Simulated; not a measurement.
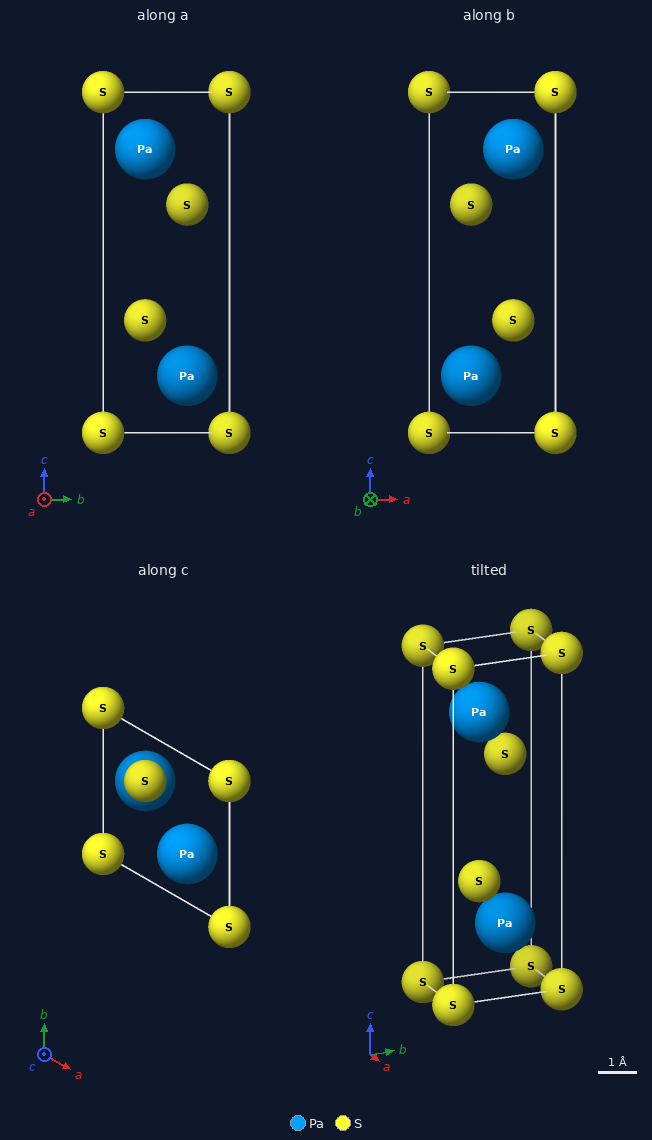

This spheres-only model is shown along the a axis, along the b axis, along the c axis and slightly off an axis. The lines enclose the conventional unit cell; boundary atoms appear with their images.

Lattice parameters: a = 3.8866 Å, b = 3.8866 Å, c = 9.0744 Å, α = 90.000°, β = 90.000°, γ = 120.000°.

### Turn the picture into a CIF with its space group and independent sites, with free fractional coordinates to two decimals.

```cif
data_structure
_symmetry_space_group_name_H-M 'P -3 m 1'
_symmetry_Int_Tables_number 164
_cell_length_a 3.8866
_cell_length_b 3.8866
_cell_length_c 9.0744
_cell_angle_alpha 90.000
_cell_angle_beta 90.000
_cell_angle_gamma 120.000
_cell_volume 118.71
loop_
_atom_site_label
_atom_site_type_symbol
_atom_site_symmetry_multiplicity
_atom_site_Wyckoff_symbol
_atom_site_fract_x
_atom_site_fract_y
_atom_site_fract_z
_atom_site_occupancy
Pa1 Pa 2 d 0.3333 0.6667 0.17 1
S1 S 1 a 0.00 0.00 0.00 1
S2 S 2 d 0.3333 0.6667 0.67 1
```

The model was built from a structure type filled with these elements by a generator (whether the compound takes this form wasn't checked). The atoms were relaxed in a fixed cell with DFT PBEsol, scalar-relativistic, plane waves, PAW.

The PBEsol relaxation behind this (5 atoms in its input) took 32 s of wall time on 4 threads (processor not recorded). The program was a development build.
